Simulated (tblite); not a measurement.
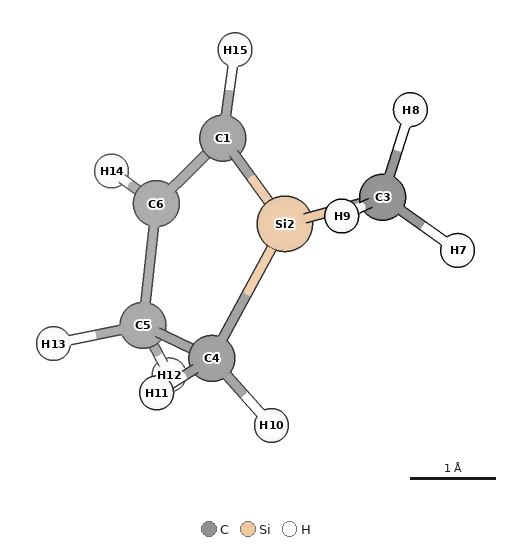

Fig. 1: The structure (ball-and-stick view, seen at a tilt; atoms are numbered from 1 in the order of the input). Bond lengths as drawn: C–C 1.35 to 1.55 Å, C–H 1.08 to 1.09 Å and C–Si 1.85 to 1.90 Å.

## C$_{5}$H$_{9}$Si (charge +1): frequency calculation

System: C$_{5}$H$_{9}$Si, charge +1.
Method: GFN2-xTB harmonic vibrations, gas phase (tblite 0.8.0).

## Output
```
mode    cm-1     km/mol
  1     -13.1      0.01
  2      73.4      0.24
  3     126.4      5.16
  4     161.9      2.61
  5     337.3      4.66
  6     404.1     27.49
  7     642.4     10.91
  8     667.2     66.13
  9     689.2     11.73
 10     721.5     13.70
 11     784.1      2.18
 12     812.4     75.40
 13     865.5    125.52
 14     878.0      7.12
 15     906.9    104.09
 16     925.7      3.63
 17     932.7     44.41
 18    1048.3     30.91
 19    1085.9      4.47
 20    1125.9      0.71
 21    1150.9      0.18
 22    1197.8     27.91
 23    1261.9     12.91
 24    1299.1      5.97
 25    1342.5     58.20
 26    1395.2     11.72
 27    1395.4     13.62
 28    1410.0     35.07
 29    1437.2     71.59
 30    1563.7    113.52
 31    2961.8      0.01
 32    2989.0      0.64
 33    2994.7      0.18
 34    3000.9      4.48
 35    3002.2      0.40
 36    3003.3     45.81
 37    3014.1      1.99
 38    3089.5      0.86
 39    3108.3      1.48
ZPE 321.911  H(298)-E 344.395  G(298)-E 237.743 kJ/mol  S 357.71 J/(mol K)
```

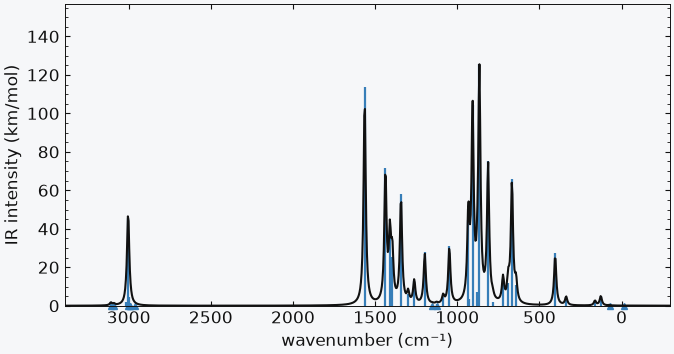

Fig. 2: Harmonic infrared spectrum, unscaled: sticks (degenerate modes added up, dark ones marked on the axis) with a Lorentzian envelope of 16 cm⁻¹ full width, scaled to the tallest stick; imaginary modes are drawn at negative wavenumbers. 39 modes from 13i to 3108 cm⁻¹, 1 imaginary beyond 8i (13i cm⁻¹): not a clean minimum; so soft a mode can be a shallow saddle, an incomplete relaxation or noise of the force constants. The strongest line is at 866 cm⁻¹ (126 km/mol).

This output came from the following input.

## The input
```
{"job": {"kind": "ir", "xc": "GFN2-xTB", "basis": "xTB"}, "charge": 1, "multiplicity": 1}
C      0.400186    -1.266331    -0.009478
Si    -0.501315     0.218911     0.638460
C     -2.034726     0.519151     1.673747
C      0.722274     1.446591    -0.139855
C      1.768783     0.577159    -0.874121
C      1.474693    -0.872798    -0.716999
H     -2.762867     1.123676     1.131402
H     -2.519252    -0.417530     1.951810
H     -1.789552     1.053380     2.592510
H      0.238769     2.131022    -0.836601
H      1.206352     2.077522     0.605453
H      1.796684     0.815631    -1.940223
H      2.776049     0.775498    -0.499891
H      2.146806    -1.574954    -1.187655
H      0.148027    -2.304455     0.128704
```

The first line tells a small driver script what to run in tblite; the rest is the geometry in Å.

Launched with:
```bash
OMP_NUM_THREADS=1 python <driver script> task.json out
```

## Summary

```tsv
quantity	value
outcome	converged
total energy	−450.5732 eV
zero-point energy	76.9380 kcal/mol
hardware	1 CPU thread, shared host
wall time	0.52 s
peak memory	0.48 GiB
```

Hardware used: one thread of Arm Neoverse V1. The machine was shared with other jobs.
